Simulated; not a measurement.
# C2H6AlCl: geometry optimisation

The task: find the minimum of C2H6AlCl nearest to the start.

Computed with an electronic-structure code. Level: RKS PBE-D4/def2-SVP.

**1. The starting structure**

SMILES `C[CH]([AlH2])Cl`, 10 atoms, charge 0, spin multiplicity 1.

Atoms are counted from 1 here; the program's logs count them from 0.

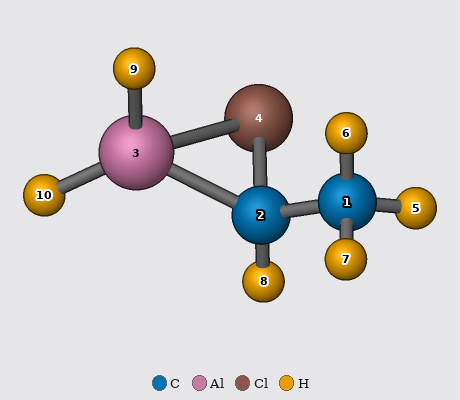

The starting geometry (carbon blue, aluminium pink, chlorine brown, hydrogen amber); atoms are numbered from 1 in the order of the file.

Geometry (Å):

```mol
C2H6AlCl
  3D, bonds by distance, orders not assigned

 10 10  0  0  0  0  0  0  0  0999 V2000
   -1.0671    0.9159    0.1206 C   0  0
    0.0544    0.1625   -0.5477 C   0  0
    1.4203   -0.9235    0.4056 Al  0  0
   -0.5044   -1.6587   -0.9226 Cl  0  0
   -1.9847    0.9927   -0.5007 H   0  0
   -1.3386    0.4845    1.1051 H   0  0
   -0.7015    1.9510    0.3020 H   0  0
    0.2913    0.5449   -1.5599 H   0  0
    1.1378   -1.2224    1.9514 H   0  0
    2.7754   -1.2980   -0.3508 H   0  0
  1  2  8  0
  1  5  8  0
  1  6  8  0
  1  7  8  0
  2  3  8  0
  2  4  8  0
  2  8  8  0
  3  4  8  0
  3  9  8  0
  3 10  8  0
M  END
```

**2. Relaxation**

Input file input.yaml:

```yaml
crystal:
  periodic: [false, false, false]
  atoms:
    - { symbol: C, position_ang: [-1.067065, 0.91586, 0.120574] }
    - { symbol: C, position_ang: [0.054402, 0.162523, -0.547743] }
    - { symbol: Al, position_ang: [1.420281, -0.923543, 0.405563] }
    - { symbol: Cl, position_ang: [-0.504386, -1.658662, -0.922587] }
    - { symbol: H, position_ang: [-1.984686, 0.992682, -0.500719] }
    - { symbol: H, position_ang: [-1.338564, 0.484494, 1.105062] }
    - { symbol: H, position_ang: [-0.70152, 1.950972, 0.302036] }
    - { symbol: H, position_ang: [0.291301, 0.544941, -1.559885] }
    - { symbol: H, position_ang: [1.137844, -1.222423, 1.9514] }
    - { symbol: H, position_ang: [2.775393, -1.298046, -0.350801] }
basis:
  gaussian: { orbitals: def2-SVP }
hamiltonian:
  xc: pbe
  dispersion: d4
output:
  forces: true
relax:
  f_tol: 0.003
  max_steps: 120
```

Started as:

```sh
$ dft run input.yaml --threads 1 --pin off --max-ram 2560MiB --backend cpu --events-out ev --progress --plain --runs-dir out
```

Standard output, cut to the lines that bear on the results:

```text
Warning: RAYON_NUM_THREADS=1 ignored (pool sized by the plan → 1); use --threads N
[...]
Functional definition: PBE
[...]
1052 factors; their error is unknown
[...]
mean field -21271.48598140 eV, -781.7126914856 hartree, gradient 3.0e-5 eV, S^2 0.000000; 0 other end points of the search recorded, 0 dependent functions left out
[...]
reference -21271.48602081 eV, -781.7126929339 hartree; 24, 24 occupied and 70, 70 virtual orbitals, 1052 factors
relax step   1: F+E_penalty+E_count = -21271.69403014 eV  Δ(F+E_penalty+E_count) = +0.000e0 eV  max|allowed force component| = 2.608e-2 eV/Å  Δτ_max = 0.0000 Å  (28 SCF iters, accepted)
[...]
relax step   4: F+E_penalty+E_count = -21271.69426027 eV  Δ(F+E_penalty+E_count) = -1.909e-5 eV  max|allowed force component| = 5.705e-3 eV/Å  Δτ_max = 0.0041 Å  (22 SCF iters, accepted)
[...]
relax step   5: F+E_penalty+E_count = -21271.69426302 eV  Δ(F+E_penalty+E_count) = -2.745e-6 eV  max|allowed force component| = 2.606e-3 eV/Å  Δτ_max = 0.0024 Å  (21 SCF iters, accepted)
1052 factors; their error is unknown
[...]
mean field -21271.48623941 eV, -781.7127009670 hartree, gradient 1.1e-5 eV, S^2 0.000000; 1 other end points of the search recorded, 0 dependent functions left out
[...]
reference -21271.48627880 eV, -781.7127024145 hartree; 24, 24 occupied and 70, 70 virtual orbitals, 1052 factors
Total energy: -21271.69430240 eV, -781.7203471410 hartree
Atom 0 at    -1.068612     0.917139     0.118773 Å, force    -0.002606    -0.001380    -0.000096 eV/Å
Atom 1 at     0.055008     0.162286    -0.543693 Å, force    -0.002042    -0.001548     0.001943 eV/Å
Atom 2 at     1.425085    -0.919672     0.408421 Å, force     0.001879    -0.000360    -0.000947 eV/Å
Atom 3 at    -0.506994    -1.657845    -0.915362 Å, force     0.000621     0.001016    -0.001092 eV/Å
Atom 4 at    -1.981467     0.997672    -0.508810 Å, force     0.002167     0.000365     0.000677 eV/Å
Atom 5 at    -1.348511     0.482530     1.099250 Å, force     0.000447     0.000642    -0.000223 eV/Å
Atom 6 at    -0.703515     1.950817     0.307760 Å, force     0.000023     0.001219     0.000317 eV/Å
Atom 7 at     0.293721     0.540977    -1.556731 Å, force     0.000770    -0.000923    -0.000707 eV/Å
Atom 8 at     1.145086    -1.226013     1.951810 Å, force    -0.000144     0.000829    -0.000627 eV/Å
Atom 9 at     2.773199    -1.299093    -0.358517 Å, force    -0.001114     0.000140     0.000755 eV/Å
Dipole moment:    -0.187250     0.376767    -0.085198 e Å
```

It took 42 s on 1 thread of Intel Xeon at 2.50GHz (Skylake/Cascade Lake), shared host; peak memory 0.13 GiB.

Relaxation path:

| step | energy from step 1 (eV) | largest force component (eV/Å) |
| --- | --- | --- |
| 1 | 0.0000 | 0.0261 |
| 2 | -0.0002 | 0.0135 |
| 3 | -0.0002 | 0.0045 |
| 4 | -0.0002 | 0.0057 |
| 5 | -0.0002 | 0.0026 |

Bonds that changed most:

```csv
bond,before (Å),after (Å),change (Å)
Al3–Cl4,2.451,2.456,+0.004
Al3–H9,1.600,1.598,-0.001
C2–Cl4,1.942,1.941,-0.001
Al3–H10,1.596,1.597,+0.000
C1–H7,1.113,1.112,-0.000
C1–C2,1.507,1.507,-0.000
C1–H6,1.109,1.108,-0.000
C1–H5,1.111,1.111,-0.000
```

**3. Results**

```
             quantity      value
        energy gained  0.0002 eV
root mean square move    0.008 Å
        dipole moment     2.06 D
```

What this shows: Bond lengths: C1–C2 1.507 Å, C1–H5 1.111 Å, C1–H6 1.108 Å, C1–H7 1.112 Å, C2–Al3 1.989 Å, C2–Cl4 1.941 Å, C2–H8 1.108 Å, Al3–Cl4 2.456 Å, Al3–H9 1.598 Å, Al3–H10 1.597 Å. Angles: C2–C1–H5 113.6°, C2–C1–H6 112.4°, C2–C1–H7 107.2°, H5–C1–H6 108.7°, H5–C1–H7 107.4°, H6–C1–H7 107.3°, C1–C2–Al3 125.2°, C1–C2–Cl4 109.8°, C1–C2–H8 113.0°, Al3–C2–Cl4 77.3°, Al3–C2–H8 118.4°, Cl4–C2–H8 102.0°, C2–Al3–Cl4 50.5°, C2–Al3–H9 116.5°, C2–Al3–H10 118.8°, Cl4–Al3–H9 109.0°, Cl4–Al3–H10 109.5°, H9–Al3–H10 124.5° and more. No frequencies were computed here.
